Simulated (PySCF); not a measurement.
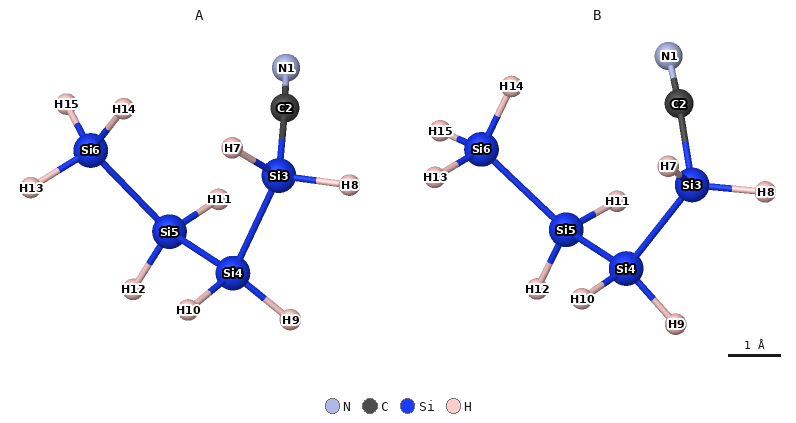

Two geometries of CH₉NSi₄, drawn at one scale. One is the start of a relaxation, the other its converged end. A ball-and-stick model, seen at a tilt.

Level of theory: PBE0-D3(BJ)/def2-SVP geometry optimisation, gas phase in PySCF. 

Which of the two is the end point?

Structure A is the relaxed one. The start comes from GFN2-xTB. Its atoms were then displaced at random by about 0.01 Å. H14 moves most after the best rigid fit: 0.94 Å. Largest moves by element: H 0.94 Å, N 0.75 Å, C 0.45 Å, Si 0.36 Å. Some distances before and after: Si3–H8 1.431 → 1.490 Å, Si4–H10 1.445 → 1.496 Å, Si4–Si5 2.301 → 2.347 Å, Si6–H13 1.463 → 1.496 Å. Among the angles between lasting bonds that change: Si3–Si4–Si5 115.4° → 106.0°, Si4–Si5–Si6 114.5° → 107.8°, H11–Si5–H12 103.3° → 109.1°. Among other motions, groups turn about Si5–Si6 by about 25°, Si3–Si4 by about 25°. The energy falls by 0.252 eV in 17 geometry steps.

Run time: the PBE0-D3(BJ)/def2-SVP geometry optimisation behind this (15 atoms in its input) took 2.9 min (wall time) on one thread of Arm Neoverse V2, with a peak memory of 0.59 GiB. The host was shared, so the time is rough.
